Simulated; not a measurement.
# Ag³⁺ in [Kr] 4d6 5p2: an all-electron calculation

Aim: the levels, the sizes of the orbitals and the parts of the energy of the silver ion Ag3+.

Program: a radial shooting solver on a logarithmic mesh, Libxc functionals. Level of theory: Dirac Kohn-Sham, LDA (Slater exchange, Perdew-Wang correlation), spin-unpolarised, spherical densities, finite nucleus; open shells fill j = l - 1/2 first. These are calculated values, not measurements, unless marked.

## (1) What is computed

- element: silver (Z = 47)
- charge: +3
- electrons: 44
- configuration: [Kr] 4d6 5p2
- nuclear rms radius: 4.5454 fm

In the logs a row gives level, spin channel, occupation and eigenvalue; Etot, Ekin, Encl (electron-nucleus), Eh (Hartree) and Exc are energies, all in hartree; err is the last residual, it the number of iterations.

## (2) The calculation

The run's settings:

```text
Z 47
configuration [Kr] 4d6 5p2 5s0 4f0 5d0 6p0
relativity Dirac
functional lda,pw
spin unpolarised
j_filling energy
nucleus finite rms 4.5454 fm
c 137.035999084
```

Launch:

```
$ python run_ks.py task.json out
```

The same process makes all the runs of this session.

Log:

```text
1s1/2   1   2.0000        -931.11498527
2s1/2   1   2.0000        -138.82690229
2p1/2   1   2.0000        -129.23174043
2p3/2   1   4.0000        -122.79943967
3s1/2   1   2.0000         -27.06296125
3p1/2   1   2.0000         -23.24263913
3p3/2   1   4.0000         -22.10603346
3d3/2   1   4.0000         -15.31904347
3d5/2   1   6.0000         -15.08970366
4s1/2   1   2.0000          -5.39099148
4p1/2   1   2.0000          -4.15951718
4p3/2   1   4.0000          -3.95791632
4d3/2   1   4.0000          -2.03162817
4d5/2   1   2.0000          -2.00372071
5p1/2   1   2.0000          -1.05763292
5p3/2   1   0.0000          -1.02802633
5s1/2   1   0.0000          -1.35880891
4f5/2   1   0.0000          -0.46443691
4f7/2   1   0.0000          -0.46413315
5d3/2   1   0.0000          -0.61813275
5d5/2   1   0.0000          -0.61444676
6p1/2   1   0.0000          -0.45783331
6p3/2   1   0.0000          -0.44844357
Etot -5308.143269614403
Ekin 5554.0021952467705
Encl -12794.743961023723
Eh 2075.0070983849214
Exc -142.40860222237148
err 2.7783859743962424e-09
it 14
```

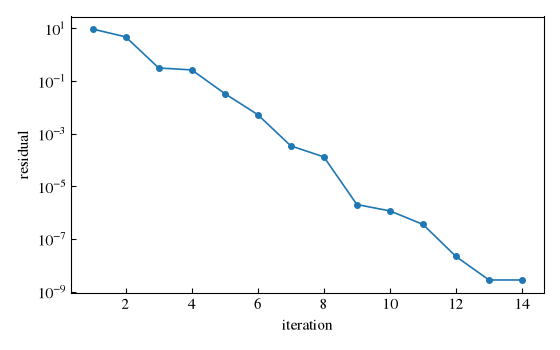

Residual of the self-consistent cycle.

## (3) Orbitals and density

Radial moments (bohr):

```tsv
level	occupation	energy (eV)	<r>	outermost maximum (interpolated)	90 % within	nodes
1s1/2	2	-25337	0.03114	0.0202	0.0559	0
2s1/2	2	-3777.7	0.1347	0.114	0.209	1
2p1/2	2	-3516.6	0.1142	0.0882	0.187	0
2p3/2	4	-3341.5	0.1192	0.0925	0.194	0
3s1/2	2	-736.42	0.3688	0.333	0.544	2
3p1/2	2	-632.46	0.3603	0.319	0.543	1
3p3/2	4	-601.54	0.3713	0.329	0.559	1
3d3/2	4	-416.85	0.3437	0.272	0.545	0
3d5/2	6	-410.61	0.3472	0.274	0.549	0
4s1/2	2	-146.70	0.8960	0.817	1.30	3
4p1/2	2	-113.19	0.9508	0.850	1.40	2
4p3/2	4	-107.70	0.9784	0.874	1.44	2
4d3/2	4	-55.283	1.175	0.981	1.80	1
4d5/2	2	-54.524	1.187	0.990	1.82	1
5s1/2	0	-36.975	2.192	2.00	3.13	4
5p1/2	2	-28.780	2.479	2.24	3.56	3
5p3/2	0	-27.974	2.539	2.30	3.65	3
5d3/2	0	-16.820	3.387	3.08	4.89	2
5d5/2	0	-16.720	3.406	3.10	4.92	2
4f5/2	0	-12.638	3.072	2.63	4.89	0
4f7/2	0	-12.630	3.076	2.63	4.89	0
6p1/2	0	-12.458	4.986	4.86	7.02	4
6p3/2	0	-12.203	5.078	4.95	7.15	4
```

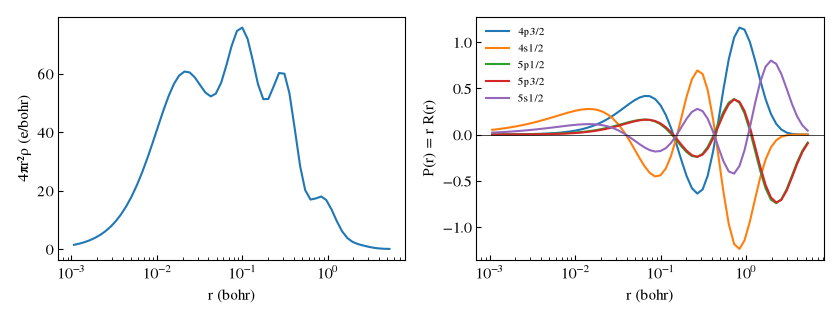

Left: shells in the radial density. Right: radial functions of the outer levels.

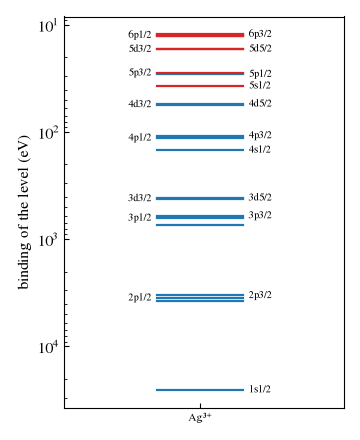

Level scheme on a logarithmic scale; filled levels blue, empty ones red.

Slater integrals of the outer shells (eV):

```tsv
integral	shells	value
F0	5p1/2, 5p1/2	9.865
F2	5p1/2, 5p1/2	5.373
F0	5p1/2, 4d5/2	12.085
F2	5p1/2, 4d5/2	3.862
G1	5p1/2, 4d5/2	1.468
G3	5p1/2, 4d5/2	1.311
F0	5p1/2, 4d3/2	12.102
F2	5p1/2, 4d3/2	3.830
G1	5p1/2, 4d3/2	1.428
G3	5p1/2, 4d3/2	1.283
```

X-ray form factor f at sin θ/λ (1/Å): 0.05: 43.38, 0.15: 39.42, 0.25: 34.43, 0.4: 27.89, 0.6: 21.78, 1: 15.24, 1.5: 9.69.

## (4) Summary of results

```
                        quantity                   value
                    total energy     -5308.14327 hartree
exchange-correlation share of it                  2.68 %
                            −T/E                  1.0463
          highest occupied level       5p1/2, -28.780 eV
    most extended occupied level  5p1/2, <r> = 2.48 bohr
 radius at density 0.001 e/bohr³               3.93 bohr
    maxima of the radial density                       4
```

What this shows: 5 principal shells are occupied and 4 maxima appear in the radial density; where shells overlap, one shows as a shoulder or not at all. Relativity lifts −T/E to 1.046. This is not the tabulated ground configuration, so its levels and sizes aren't those of the ground state, and no measured value stands beside it.

The run behind this needed 0.15 s (wall time) on one thread (processor not recorded).
